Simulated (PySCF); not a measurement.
# Run report: C₂H₇AlO, NMR shielding calculation

The run: NMR shielding calculation of C₂H₇AlO. Method and program: GIAO PBE0/6-31G NMR shielding, non-relativistic, gas phase (PySCF 2.14.0).

The geometry comes from this level: PBE0-D3(BJ)/def2-SVP. Figures and captions count atoms from 1; the log counts them from 0 in places.

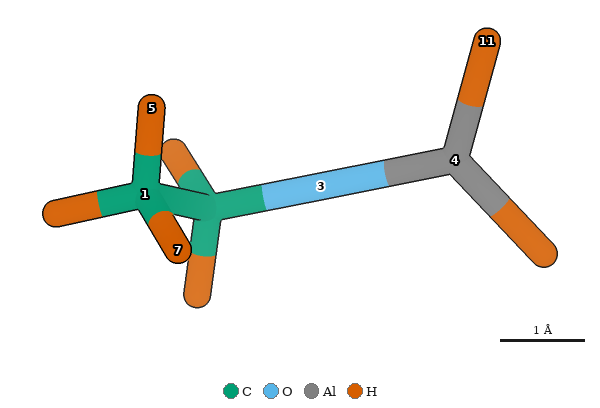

**Figure 1.** The structure (stick view, seen at a tilt; atoms are numbered from 1 in the order of the input). Sticks mark near contacts.

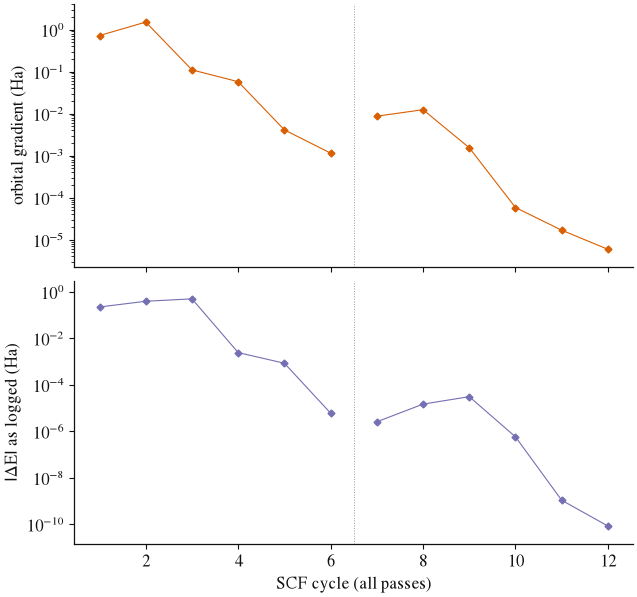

**Figure 2.** Convergence of the self-consistent field: orbital gradient and size of the energy change against the SCF cycle. The dotted line marks the change from a coarse to the final integration grid. The first 6 cycles use a coarse grid, the final grid takes over at cycle 7, and the field converges after 12 cycles in all.

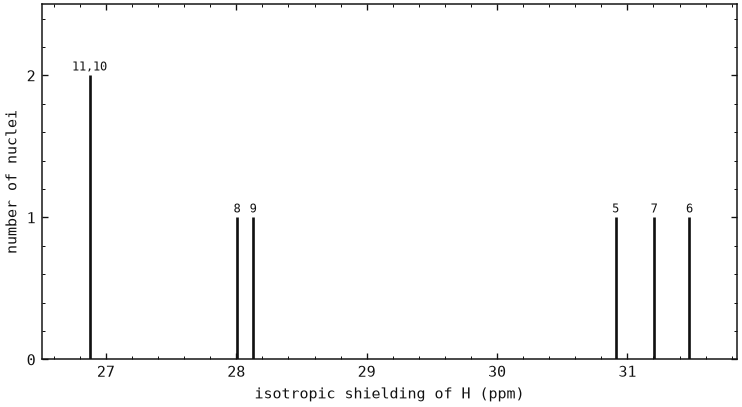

**Figure 3.** Isotropic shieldings of the hydrogen nuclei in this fixed geometry, labelled by atom number; shielding grows to the right, so chemical shift grows to the left. The least shielded is H11 (26.9 ppm), the most shielded H6 (31.5 ppm).

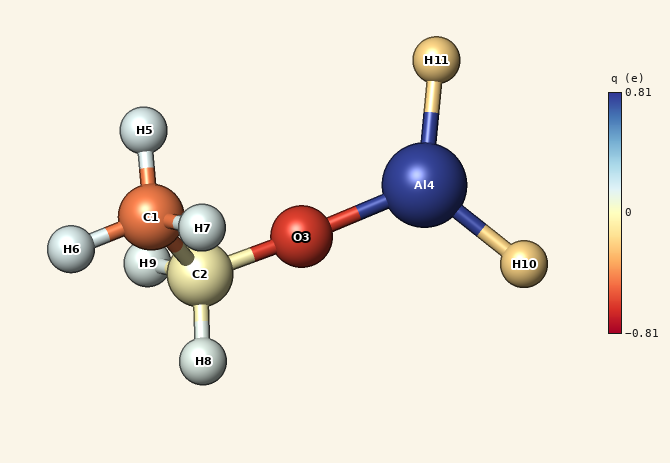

**Figure 4.** IAO charges, as the colour of each atom (ball-and-stick view, seen at a tilt; atoms are numbered from 1 in the order of the input). By element: C −0.44 to −0.04, O −0.61, Al +0.77 and H −0.20 to +0.15 e.

These pictures come from the run below.

**The input**
```
{"job": {"kind": "nmr", "xc": "PBE0", "basis": "6-31G", "pop": true}, "charge": 0, "multiplicity": 1}
C     -1.584919     0.205505     0.042633
C     -0.509530    -0.520932    -0.741690
O      0.760106    -0.158751    -0.337385
Al     2.234118     0.350874     0.274191
H     -1.503198     1.294120    -0.099273
H     -2.588150    -0.111525    -0.281725
H     -1.489133    -0.008142     1.118686
H     -0.643952    -1.614179    -0.629035
H     -0.630456    -0.302893    -1.819821
H      3.223258    -0.741494     0.858092
H      2.589136     1.895280     0.230533
```

The first line tells a small driver script what to run in PySCF; the rest is the geometry in Å.

Command:
```bash
OMP_NUM_THREADS=1 python <driver script> task.json out
```

**Output**
```
coarse grid: 9224 points
cycle   1  E = -397.6511627523  dE =  2.197e-01  |g| = 7.199e-01  |ddm| = 2.741e+00
cycle   2  E = -397.2644822638  dE =  3.867e-01  |g| = 1.505e+00  |ddm| = 1.808e+00
cycle   3  E = -397.7562622374  dE = -4.918e-01  |g| = 1.096e-01  |ddm| = 1.374e+00
cycle   4  E = -397.7586605012  dE = -2.398e-03  |g| = 5.733e-02  |ddm| = 1.605e-01
cycle   5  E = -397.7594957655  dE = -8.353e-04  |g| = 4.088e-03  |ddm| = 4.886e-02
cycle   6  E = -397.7595017175  dE = -5.952e-06  |g| = 1.145e-03  |ddm| = 6.933e-03
final grid: 83120 points
cycle   7  E = -397.7192400908  dE = -2.530e-06  |g| = 8.666e-03  |ddm| = 1.390e-02
cycle   8  E = -397.7192255087  dE =  1.458e-05  |g| = 1.236e-02  |ddm| = 1.525e-02
cycle   9  E = -397.7192559942  dE = -3.049e-05  |g| = 1.536e-03  |ddm| = 9.454e-03
cycle  10  E = -397.7192565631  dE = -5.689e-07  |g| = 5.802e-05  |ddm| = 1.481e-03
cycle  11  E = -397.7192565642  dE = -1.070e-09  |g| = 1.674e-05  |ddm| = 1.196e-04
cycle  12  E = -397.7192565642  dE = -8.299e-11  |g| = 5.878e-06  |ddm| = 2.758e-05
converged SCF energy = -397.7192565642

GIAO shielding tensors (ppm)
atom      isotropic    diamagn.    paramagn.     s11        s22        s33       span
  0 C      175.765     247.044     -71.280    154.953    174.552    197.788     42.835
  1 C      139.442     234.773     -95.331    110.208    127.003    181.114     70.905
  2 O      215.350     405.831    -190.481    130.275    147.721    368.056    237.781
  3 Al     461.372     794.236    -332.865    407.075    452.114    524.926    117.852
  4 H       30.909      29.336       1.574     27.763     29.265     35.700      7.937
  5 H       31.476      29.322       2.154     27.774     28.795     37.859     10.085
  6 H       31.205      29.404       1.801     28.060     29.576     35.979      7.919
  7 H       28.006      28.068      -0.062     22.867     28.078     33.072     10.205
  8 H       28.129      28.087       0.043     23.018     28.034     33.336     10.318
  9 H       26.887      28.570      -1.683     23.830     24.373     32.458      8.628
 10 H       26.861      28.619      -1.757     23.721     24.598     32.266      8.545
```

**Summary**

- outcome: converged
- total energy: −397.719257 hartree
- HOMO: −7.25 eV
- LUMO: −0.88 eV
- dipole moment: 0.95 D
- isotropic shielding, C: 139.4 to 175.8 ppm
- isotropic shielding, O: 215.4 ppm
- isotropic shielding, Al: 461.4 ppm
- isotropic shielding, H: 26.9 to 31.5 ppm
- hardware: 1 CPU thread, shared host
- wall time: 3.8 s
- peak memory: 0.5 GiB

Hardware used: one thread of Arm Neoverse V1. The machine was shared with other jobs.
